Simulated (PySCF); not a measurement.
# C3H3BBrF: core binding energies at several levels of theory, part 2 of 4

PySCF 2.14.0. Atoms count from 0. Earlier steps stand in the parts before.

### 5 X-ray photoelectron lines: PBE0, X2C

What the job is given:

```
{"job": {"kind": "xps", "xc": "PBE0"}, "charge": 0, "multiplicity": 1}
C      2.104567    -0.112662    -0.378080
C      1.033518    -0.040781     0.182948
C     -0.291573     0.036200     0.783084
B     -1.311553    -0.083261    -0.410784
F     -1.720927    -1.267797    -0.808820
Br    -1.964573     1.444453    -1.357003
H      3.060563    -0.176508    -0.863703
H     -0.440252    -0.801396     1.485160
H     -0.412678     0.982295     1.332374
```

With the program's defaults for keys left out, this is: delta-SCF UKS PBE0, pcX-2 on the ionised atom, pcseg-1 elsewhere, spin-free X2C.

The log of the run:

```text
ground state, core basis on atom 0 (C), 143 functions
  cycle   1  E = -2838.98136153  |g| = 5.04e-01
  cycle   2  E = -2838.94479101  |g| = 6.79e-01
  cycle   3  E = -2839.03453855  |g| = 1.26e-01
  cycle   4  E = -2839.03765062  |g| = 5.50e-02
  cycle   5  E = -2839.03833390  |g| = 1.74e-02
  cycle   6  E = -2839.03839788  |g| = 3.20e-03
  cycle   7  E = -2839.03839803  |g| = 8.32e-04
  cycle   8  E = -2839.03840052  |g| = 1.88e-04
  E(ground) = -2839.04140836 Eh
hole in C 1s of atom 0
  cycle   1  E = -2827.81169068  |g| = 1.51e+00
  cycle   2  E = -2827.03158941  |g| = 1.81e+00
  cycle   3  E = -2828.26401656  |g| = 4.93e-01
  cycle   4  E = -2828.34353151  |g| = 2.62e-01
  cycle   5  E = -2828.37548813  |g| = 6.68e-02
  cycle   6  E = -2828.37789786  |g| = 1.51e-02
  cycle   7  E = -2828.37807876  |g| = 6.30e-03
  cycle   8  E = -2828.37817223  |g| = 4.10e-03
  cycle   9  E = -2828.37821965  |g| = 3.03e-03
  cycle  10  E = -2828.37823623  |g| = 1.04e-03
  cycle  11  E = -2828.37823881  |g| = 2.27e-04
  E(ion) = -2828.38125324 Eh   <S^2> = 0.7943   hole on atom = 1.000   binding energy = 290.078 eV
ground state, core basis on atom 1 (C), 143 functions
  cycle   1  E = -2839.03973776  |g| = 6.20e-02
  cycle   2  E = -2839.03924233  |g| = 5.05e-02
  cycle   3  E = -2839.03938464  |g| = 4.43e-02
  cycle   4  E = -2839.03987449  |g| = 2.03e-03
  cycle   5  E = -2839.03987586  |g| = 1.82e-04
  E(ground) = -2839.04294984 Eh
hole in C 1s of atom 1
  cycle   1  E = -2827.79659735  |g| = 1.52e+00
  cycle   2  E = -2827.02563578  |g| = 1.86e+00
  cycle   3  E = -2828.15924798  |g| = 6.62e-01
  cycle   4  E = -2828.31568912  |g| = 2.66e-01
  cycle   5  E = -2828.35308541  |g| = 5.08e-02
  cycle   6  E = -2828.35459794  |g| = 1.49e-02
  cycle   7  E = -2828.35481866  |g| = 7.95e-03
  cycle   8  E = -2828.35494604  |g| = 5.28e-03
  cycle   9  E = -2828.35505460  |g| = 3.13e-03
  cycle  10  E = -2828.35508626  |g| = 1.21e-03
  cycle  11  E = -2828.35508540  |g| = 4.13e-04
  E(ion) = -2828.35817650 Eh   <S^2> = 0.8083   hole on atom = 1.000   binding energy = 290.747 eV
ground state, core basis on atom 2 (C), 143 functions
  cycle   1  E = -2839.03470122  |g| = 5.83e-02
  cycle   2  E = -2839.03466992  |g| = 1.75e-02
  cycle   3  E = -2839.03460692  |g| = 2.37e-02
  cycle   4  E = -2839.03473662  |g| = 5.84e-03
  cycle   5  E = -2839.03474374  |g| = 3.64e-04
  E(ground) = -2839.03786449 Eh
hole in C 1s of atom 2
  cycle   1  E = -2827.77990683  |g| = 1.52e+00
  cycle   2  E = -2827.27354006  |g| = 1.67e+00
  cycle   3  E = -2828.20069725  |g| = 5.16e-01
  cycle   4  E = -2828.26530851  |g| = 3.66e-01
  cycle   5  E = -2828.33170145  |g| = 4.98e-02
  cycle   6  E = -2828.33275357  |g| = 1.91e-02
  cycle   7  E = -2828.33291998  |g| = 4.45e-03
  cycle   8  E = -2828.33293090  |g| = 1.62e-03
  cycle   9  E = -2828.33293266  |g| = 9.06e-04
  cycle  10  E = -2828.33293413  |g| = 4.27e-04
  E(ion) = -2828.33605675 Eh   <S^2> = 0.7617   hole on atom = 1.000   binding energy = 291.211 eV
ground state, core basis on atom 3 (B), 143 functions
  cycle   1  E = -2839.03531152  |g| = 4.99e-02
  cycle   2  E = -2839.03528654  |g| = 2.66e-02
  cycle   3  E = -2839.03539169  |g| = 1.76e-02
  cycle   4  E = -2839.03545301  |g| = 6.14e-03
  cycle   5  E = -2839.03546310  |g| = 1.11e-03
  cycle   6  E = -2839.03546152  |g| = 1.70e-04
  E(ground) = -2839.03843205 Eh
hole in B 1s of atom 3
  cycle   1  E = -2831.32013248  |g| = 1.18e+00
  cycle   2  E = -2829.21655818  |g| = 2.09e+00
  cycle   3  E = -2831.56596871  |g| = 5.11e-01
  cycle   4  E = -2831.70941204  |g| = 2.21e-01
  cycle   5  E = -2831.71949356  |g| = 1.68e-01
  cycle   6  E = -2831.73277975  |g| = 4.20e-02
  cycle   7  E = -2831.73362409  |g| = 1.64e-02
  cycle   8  E = -2831.73374732  |g| = 6.52e-03
  cycle   9  E = -2831.73380235  |g| = 3.60e-03
  cycle  10  E = -2831.73384009  |g| = 1.86e-03
  cycle  11  E = -2831.73385835  |g| = 1.02e-03
  cycle  12  E = -2831.73386334  |g| = 5.86e-04
  cycle  13  E = -2831.73386356  |g| = 2.15e-04
  E(ion) = -2831.73682138 Eh   <S^2> = 0.8092   hole on atom = 1.000   binding energy = 198.687 eV
ground state, core basis on atom 4 (F), 143 functions
  cycle   1  E = -2839.08564624  |g| = 1.11e-01
  cycle   2  E = -2839.08547473  |g| = 4.85e-02
  cycle   3  E = -2839.08547740  |g| = 4.84e-02
  cycle   4  E = -2839.08580869  |g| = 2.69e-03
  cycle   5  E = -2839.08581080  |g| = 1.33e-03
  cycle   6  E = -2839.08581307  |g| = 1.96e-04
  E(ground) = -2839.08863728 Eh
hole in F 1s of atom 4
  cycle   1  E = -2812.72510271  |g| = 2.60e+00
  cycle   2  E = -2812.73435642  |g| = 2.03e+00
  cycle   3  E = -2813.55082094  |g| = 3.83e-01
  cycle   4  E = -2813.54611262  |g| = 3.74e-01
  cycle   5  E = -2813.62646009  |g| = 7.05e-02
  cycle   6  E = -2813.62854435  |g| = 2.96e-02
  cycle   7  E = -2813.62900331  |g| = 4.45e-03
  cycle   8  E = -2813.62901401  |g| = 9.85e-04
  cycle   9  E = -2813.62901485  |g| = 2.67e-04
  E(ion) = -2813.63190746 Eh   <S^2> = 0.7549   hole on atom = 1.000   binding energy = 692.713 eV
```

It took 61 s on 1 thread of Arm Neoverse N1, shared host; peak memory 0.55 GiB.

Binding energies by hole, beside the orbital energy of the ground state; the difference holds orbital relaxation and, for a density functional, its self-interaction error:

```csv
hole,stands for,environment,ΔSCF (eV),−ε (eV),⟨S²⟩
C1s on C0,C0,terminal alkyne carbon,290.08,278.5,0.794
C1s on C1,C1,alkyne carbon,290.75,279.0,0.808
C1s on C2,C2,propargylic sp3 CH2 bonded to B,291.21,279.3,0.762
B1s on B3,B3,"boron bonded to C, Br, F",198.69,187.9,0.809
F1s on F4,F4,fluorine bonded to B,692.71,675.5,0.755
```

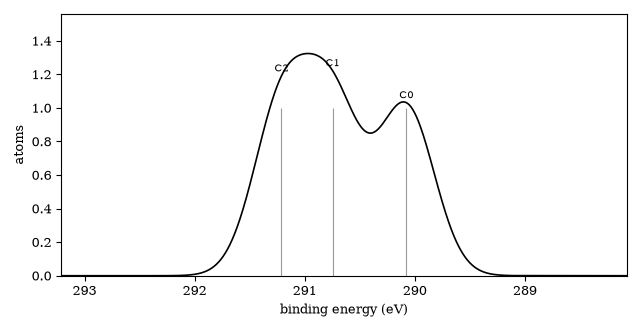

The C1s photoelectron lines, weighted by the number of atoms. Lines are broadened to a width of 0.60 eV (Gaussian).

### 6 Core holes by ΔSCF: PBE, X2C

Same as in step 5 but for these lines:

```diff
@@ -1,2 +1,2 @@
-{"job": {"kind": "xps", "xc": "PBE0"}, "charge": 0, "multiplicity": 1}
+{"job": {"kind": "xps", "xc": "PBE"}, "charge": 0, "multiplicity": 1}
 C      2.104567    -0.112662    -0.378080
```

With the program's defaults for keys left out, this is: delta-SCF UKS PBE, pcX-2 on the ionised atom, pcseg-1 elsewhere, spin-free X2C.

The log of the run:

```text
ground state, core basis on atom 0 (C), 143 functions
  cycle   1  E = -2838.87105703  |g| = 5.69e-01
  cycle   2  E = -2838.75246875  |g| = 9.42e-01
  cycle   3  E = -2838.93348083  |g| = 2.33e-01
  cycle   4  E = -2838.94432631  |g| = 1.02e-01
  cycle   5  E = -2838.94665223  |g| = 3.65e-02
  cycle   6  E = -2838.94693039  |g| = 7.80e-03
  cycle   7  E = -2838.94695032  |g| = 1.75e-03
  cycle   8  E = -2838.94695200  |g| = 6.99e-04
  cycle   9  E = -2838.94694953  |g| = 1.30e-04
  E(ground) = -2838.95111662 Eh
hole in C 1s of atom 0
  cycle   1  E = -2827.73655864  |g| = 1.52e+00
  cycle   2  E = -2822.21371573  |g| = 2.78e+00
  cycle   3  E = -2827.55247182  |g| = 1.05e+00
  cycle   4  E = -2827.98191635  |g| = 8.22e-01
  cycle   5  E = -2828.25347312  |g| = 3.29e-01
  cycle   6  E = -2828.30063838  |g| = 9.27e-02
  cycle   7  E = -2828.30319101  |g| = 5.20e-02
  cycle   8  E = -2828.30444488  |g| = 7.14e-03
  cycle   9  E = -2828.30447460  |g| = 3.39e-03
  cycle  10  E = -2828.30448233  |g| = 1.50e-03
  cycle  11  E = -2828.30448417  |g| = 7.03e-04
  cycle  12  E = -2828.30448503  |g| = 5.09e-04
  cycle  13  E = -2828.30448605  |g| = 1.71e-04
  E(ion) = -2828.30865511 Eh   <S^2> = 0.7774   hole on atom = 1.000   binding energy = 289.596 eV
ground state, core basis on atom 1 (C), 143 functions
  cycle   1  E = -2838.94785433  |g| = 7.73e-02
  cycle   2  E = -2838.94598271  |g| = 9.07e-02
  cycle   3  E = -2838.94628246  |g| = 8.33e-02
  cycle   4  E = -2838.94804080  |g| = 9.30e-03
  cycle   5  E = -2838.94806972  |g| = 5.34e-04
  cycle   6  E = -2838.94806733  |g| = 2.86e-04
  E(ground) = -2838.95232542 Eh
hole in C 1s of atom 1
  cycle   1  E = -2827.72145620  |g| = 1.53e+00
  cycle   2  E = -2821.30884115  |g| = 2.85e+00
  cycle   3  E = -2826.60991489  |g| = 1.40e+00
  cycle   4  E = -2828.19275019  |g| = 3.76e-01
  cycle   5  E = -2828.05825001  |g| = 6.17e-01
  cycle   6  E = -2828.27825734  |g| = 7.25e-02
  cycle   7  E = -2828.27988315  |g| = 4.72e-02
  cycle   8  E = -2828.28085813  |g| = 1.27e-02
  cycle   9  E = -2828.28094571  |g| = 2.85e-03
  cycle  10  E = -2828.28095037  |g| = 1.46e-03
  cycle  11  E = -2828.28095342  |g| = 1.20e-03
  cycle  12  E = -2828.28095440  |g| = 7.18e-04
  cycle  13  E = -2828.28095510  |g| = 1.92e-04
  E(ion) = -2828.28523171 Eh   <S^2> = 0.7826   hole on atom = 1.000   binding energy = 290.266 eV
ground state, core basis on atom 2 (C), 143 functions
  cycle   1  E = -2838.94303455  |g| = 7.25e-02
  cycle   2  E = -2838.94291904  |g| = 2.66e-02
  cycle   3  E = -2838.94246230  |g| = 4.97e-02
  cycle   4  E = -2838.94302746  |g| = 1.57e-02
  cycle   5  E = -2838.94308803  |g| = 1.32e-03
  cycle   6  E = -2838.94308983  |g| = 2.35e-04
  E(ground) = -2838.94740069 Eh
hole in C 1s of atom 2
  cycle   1  E = -2827.70271722  |g| = 1.53e+00
  cycle   2  E = -2826.33380262  |g| = 2.21e+00
  cycle   3  E = -2827.88743831  |g| = 8.31e-01
  cycle   4  E = -2828.04625181  |g| = 6.29e-01
  cycle   5  E = -2828.24673582  |g| = 1.47e-01
  cycle   6  E = -2828.25572995  |g| = 6.57e-02
  cycle   7  E = -2828.25815185  |g| = 1.20e-02
  cycle   8  E = -2828.25823520  |g| = 2.87e-03
  cycle   9  E = -2828.25824263  |g| = 7.43e-04
  cycle  10  E = -2828.25824225  |g| = 2.11e-04
  E(ion) = -2828.26256529 Eh   <S^2> = 0.7597   hole on atom = 1.000   binding energy = 290.749 eV
ground state, core basis on atom 3 (B), 143 functions
  cycle   1  E = -2838.94329707  |g| = 6.04e-02
  cycle   2  E = -2838.94304327  |g| = 3.98e-02
  cycle   3  E = -2838.94321098  |g| = 3.17e-02
  cycle   4  E = -2838.94344723  |g| = 8.29e-03
  cycle   5  E = -2838.94346742  |g| = 3.12e-03
  cycle   6  E = -2838.94346731  |g| = 5.19e-04
  cycle   7  E = -2838.94346706  |g| = 1.59e-04
  E(ground) = -2838.94758461 Eh
hole in B 1s of atom 3
  cycle   1  E = -2831.24801820  |g| = 1.19e+00
  cycle   2  E = -2828.19179615  |g| = 2.54e+00
  cycle   3  E = -2831.48248694  |g| = 5.43e-01
  cycle   4  E = -2831.23060482  |g| = 7.63e-01
  cycle   5  E = -2831.64579541  |g| = 1.62e-01
  cycle   6  E = -2831.65070762  |g| = 1.66e-01
  cycle   7  E = -2831.66965794  |g| = 4.44e-02
  cycle   8  E = -2831.67022540  |g| = 1.99e-02
  cycle   9  E = -2831.67036374  |g| = 1.14e-02
  cycle  10  E = -2831.67043424  |g| = 2.53e-03
  cycle  11  E = -2831.67043852  |g| = 1.22e-03
  cycle  12  E = -2831.67044176  |g| = 1.08e-03
  cycle  13  E = -2831.67044171  |g| = 3.70e-04
  E(ion) = -2831.67453904 Eh   <S^2> = 0.8199   hole on atom = 1.000   binding energy = 197.910 eV
ground state, core basis on atom 4 (F), 143 functions
  cycle   1  E = -2838.99315818  |g| = 1.40e-01
  cycle   2  E = -2838.99223571  |g| = 8.83e-02
  cycle   3  E = -2838.99187761  |g| = 9.95e-02
  cycle   4  E = -2838.99337662  |g| = 1.50e-02
  cycle   5  E = -2838.99343399  |g| = 2.62e-03
  cycle   6  E = -2838.99343488  |g| = 4.94e-04
  E(ground) = -2838.99735322 Eh
hole in F 1s of atom 4
  cycle   1  E = -2812.63922220  |g| = 2.62e+00
  cycle   2  E = -2811.67110622  |g| = 2.59e+00
  cycle   3  E = -2813.05432048  |g| = 8.73e-01
  cycle   4  E = -2813.14044998  |g| = 8.12e-01
  cycle   5  E = -2813.49915361  |g| = 3.05e-01
  cycle   6  E = -2813.53606416  |g| = 1.53e-01
  cycle   7  E = -2813.54842113  |g| = 3.36e-02
  cycle   8  E = -2813.54908375  |g| = 1.02e-02
  cycle   9  E = -2813.54916133  |g| = 2.96e-03
  cycle  10  E = -2813.54916334  |g| = 6.80e-04
  cycle  11  E = -2813.54916355  |g| = 1.52e-04
  E(ion) = -2813.55317937 Eh   <S^2> = 0.7540   hole on atom = 1.000   binding energy = 692.371 eV
```

Wall time 27 s (1 thread of Arm Neoverse N1, shared host); peak memory 0.55 GiB.

Binding energies by hole, beside the orbital energy of the ground state; the difference holds orbital relaxation and, for a density functional, its self-interaction error:

```csv
hole,stands for,environment,ΔSCF (eV),−ε (eV),⟨S²⟩
C1s on C0,C0,terminal alkyne carbon,289.60,269.2,0.777
C1s on C1,C1,alkyne carbon,290.27,269.6,0.783
C1s on C2,C2,propargylic sp3 CH2 bonded to B,290.75,270.0,0.760
B1s on B3,B3,"boron bonded to C, Br, F",197.91,180.0,0.820
F1s on F4,F4,fluorine bonded to B,692.37,661.5,0.754
```

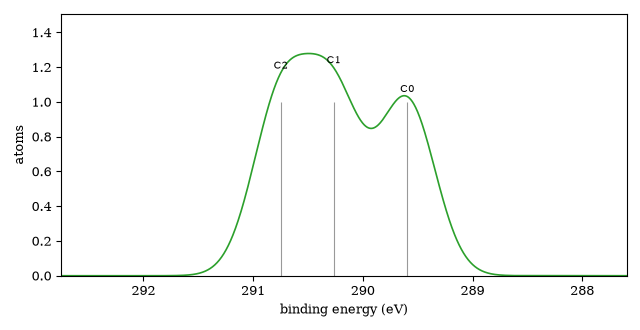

The C1s photoelectron lines, weighted by the number of atoms. Lines are broadened to a width of 0.60 eV (Gaussian).

### 7 Core holes by ΔSCF: HF, X2C

Same as in step 6 but for these lines:

```diff
@@ -1,2 +1,2 @@
-{"job": {"kind": "xps", "xc": "PBE"}, "charge": 0, "multiplicity": 1}
+{"job": {"kind": "xps", "xc": "HF"}, "charge": 0, "multiplicity": 1}
 C      2.104567    -0.112662    -0.378080
```

Level: delta-SCF UKS HF, pcX-2 on the ionised atom, pcseg-1 elsewhere, spin-free X2C.

The log of the run:

```text
ground state, core basis on atom 0 (C), 143 functions
  cycle   1  E = -2836.38626473  |g| = 5.90e-01
  cycle   2  E = -2836.46656773  |g| = 3.33e-01
  cycle   3  E = -2836.49059634  |g| = 7.53e-02
  cycle   4  E = -2836.49234504  |g| = 2.86e-02
  cycle   5  E = -2836.49256895  |g| = 5.45e-03
  cycle   6  E = -2836.49258156  |g| = 2.13e-03
  cycle   7  E = -2836.49258339  |g| = 5.68e-04
  cycle   8  E = -2836.49258361  |g| = 1.39e-04
  E(ground) = -2836.49258361 Eh
hole in C 1s of atom 0
  cycle   1  E = -2825.24755952  |g| = 1.49e+00
  cycle   2  E = -2825.50448878  |g| = 9.40e-01
  cycle   3  E = -2825.79535450  |g| = 1.99e-01
  cycle   4  E = -2825.81246999  |g| = 5.42e-02
  cycle   5  E = -2825.81468827  |g| = 2.64e-02
  cycle   6  E = -2825.81673436  |g| = 2.32e-02
  cycle   7  E = -2825.81937265  |g| = 1.98e-02
  cycle   8  E = -2825.82306814  |g| = 1.31e-02
  cycle   9  E = -2825.82382887  |g| = 2.78e-03
  cycle  10  E = -2825.82382887  |g| = 1.88e-03
  cycle  11  E = -2825.82383745  |g| = 6.69e-04
  cycle  12  E = -2825.82383796  |g| = 3.81e-04
  E(ion) = -2825.82383796 Eh   <S^2> = 1.1110   hole on atom = 1.000   binding energy = 290.311 eV
ground state, core basis on atom 1 (C), 143 functions
  cycle   1  E = -2836.49470564  |g| = 2.78e-02
  cycle   2  E = -2836.49478574  |g| = 9.60e-03
  cycle   3  E = -2836.49480196  |g| = 5.63e-03
  cycle   4  E = -2836.49480950  |g| = 3.52e-04
  E(ground) = -2836.49480950 Eh
hole in C 1s of atom 1
  cycle   1  E = -2825.23536016  |g| = 1.50e+00
  cycle   2  E = -2825.44297130  |g| = 9.96e-01
  cycle   3  E = -2825.77161761  |g| = 2.24e-01
  cycle   4  E = -2825.79297070  |g| = 5.34e-02
  cycle   5  E = -2825.79535166  |g| = 2.87e-02
  cycle   6  E = -2825.79743201  |g| = 2.69e-02
  cycle   7  E = -2825.80068350  |g| = 2.50e-02
  cycle   8  E = -2825.80753795  |g| = 1.80e-02
  cycle   9  E = -2825.80928806  |g| = 1.07e-02
  cycle  10  E = -2825.80913575  |g| = 9.23e-03
  cycle  11  E = -2825.80955394  |g| = 9.52e-04
  cycle  12  E = -2825.80955262  |g| = 8.63e-04
  cycle  13  E = -2825.80955564  |g| = 2.29e-04
  E(ion) = -2825.80955564 Eh   <S^2> = 1.2699   hole on atom = 1.000   binding energy = 290.761 eV
ground state, core basis on atom 2 (C), 143 functions
  cycle   1  E = -2836.48930025  |g| = 2.57e-02
  cycle   2  E = -2836.48936407  |g| = 4.76e-03
  cycle   3  E = -2836.48936911  |g| = 2.69e-03
  cycle   4  E = -2836.48937077  |g| = 5.43e-04
  cycle   5  E = -2836.48937087  |g| = 2.61e-04
  E(ground) = -2836.48937087 Eh
hole in C 1s of atom 2
  cycle   1  E = -2825.22153491  |g| = 1.50e+00
  cycle   2  E = -2825.56282387  |g| = 7.65e-01
  cycle   3  E = -2825.76067972  |g| = 1.49e-01
  cycle   4  E = -2825.76936531  |g| = 5.71e-02
  cycle   5  E = -2825.77105214  |g| = 1.61e-02
  cycle   6  E = -2825.77142630  |g| = 9.31e-03
  cycle   7  E = -2825.77162701  |g| = 4.16e-03
  cycle   8  E = -2825.77167370  |g| = 2.50e-03
  cycle   9  E = -2825.77169137  |g| = 2.23e-03
  cycle  10  E = -2825.77171169  |g| = 2.15e-03
  cycle  11  E = -2825.77174776  |g| = 2.23e-03
  cycle  12  E = -2825.77173908  |g| = 2.15e-03
  cycle  13  E = -2825.77176615  |g| = 1.87e-03
  cycle  14  E = -2825.77180368  |g| = 1.45e-03
  cycle  15  E = -2825.77187214  |g| = 9.11e-04
  cycle  16  E = -2825.77187514  |g| = 4.78e-04
  E(ion) = -2825.77187514 Eh   <S^2> = 0.8034   hole on atom = 1.000   binding energy = 291.638 eV
ground state, core basis on atom 3 (B), 143 functions
  cycle   1  E = -2836.49053649  |g| = 3.34e-02
  cycle   2  E = -2836.49070604  |g| = 7.82e-03
  cycle   3  E = -2836.49071666  |g| = 3.80e-03
  cycle   4  E = -2836.49071981  |g| = 7.05e-04
  cycle   5  E = -2836.49071995  |g| = 2.51e-04
  E(ground) = -2836.49071995 Eh
hole in B 1s of atom 3
  cycle   1  E = -2828.75451170  |g| = 1.16e+00
  cycle   2  E = -2828.91128420  |g| = 7.15e-01
  cycle   3  E = -2829.13028256  |g| = 1.94e-01
  cycle   4  E = -2829.14927507  |g| = 3.69e-02
  cycle   5  E = -2829.15046042  |g| = 2.03e-02
  cycle   6  E = -2829.15101688  |g| = 1.08e-02
  cycle   7  E = -2829.15130644  |g| = 5.36e-03
  cycle   8  E = -2829.15139044  |g| = 3.05e-03
  cycle   9  E = -2829.15141784  |g| = 1.96e-03
  cycle  10  E = -2829.15143474  |g| = 1.38e-03
  cycle  11  E = -2829.15144439  |g| = 1.13e-03
  cycle  12  E = -2829.15145172  |g| = 1.01e-03
  cycle  13  E = -2829.15146203  |g| = 8.63e-04
  cycle  14  E = -2829.15147550  |g| = 6.52e-04
  cycle  15  E = -2829.15148278  |g| = 5.01e-04
  cycle  16  E = -2829.15148594  |g| = 3.81e-04
  E(ion) = -2829.15148594 Eh   <S^2> = 0.8020   hole on atom = 1.000   binding energy = 199.711 eV
ground state, core basis on atom 4 (F), 143 functions
  cycle   1  E = -2836.54395402  |g| = 3.86e-02
  cycle   2  E = -2836.54405376  |g| = 7.65e-03
  cycle   3  E = -2836.54406119  |g| = 4.12e-03
  cycle   4  E = -2836.54406351  |g| = 4.93e-04
  E(ground) = -2836.54406351 Eh
hole in F 1s of atom 4
  cycle   1  E = -2810.19150365  |g| = 2.56e+00
  cycle   2  E = -2810.86233265  |g| = 1.15e+00
  cycle   3  E = -2811.07724639  |g| = 7.96e-02
  cycle   4  E = -2811.07885998  |g| = 1.84e-02
  cycle   5  E = -2811.07903065  |g| = 1.05e-02
  cycle   6  E = -2811.07909379  |g| = 3.92e-03
  cycle   7  E = -2811.07910405  |g| = 1.01e-03
  cycle   8  E = -2811.07910492  |g| = 3.44e-04
  E(ion) = -2811.07910492 Eh   <S^2> = 0.7604   hole on atom = 1.000   binding energy = 692.937 eV
```

Run time: 45 s. Hardware: 1 thread of Arm Neoverse N1, shared host; peak memory 0.55 GiB.

The holes in one table. −ε is the ground-state orbital energy:

```csv
hole,stands for,environment,ΔSCF (eV),−ε (eV),⟨S²⟩
C1s on C0,C0,terminal alkyne carbon,290.31 (doubtful),306.0,1.111
C1s on C1,C1,alkyne carbon,290.76 (doubtful),306.4,1.270
C1s on C2,C2,propargylic sp3 CH2 bonded to B,291.64,306.6,0.803
B1s on B3,B3,"boron bonded to C, Br, F",199.71,210.5,0.802
F1s on F4,F4,fluorine bonded to B,692.94,717.1,0.760
```

Doubtful: the ion did not converge, its hole moved, or its ⟨S²⟩ is well above 0.75.

(Part 2 of 4 ends here.)
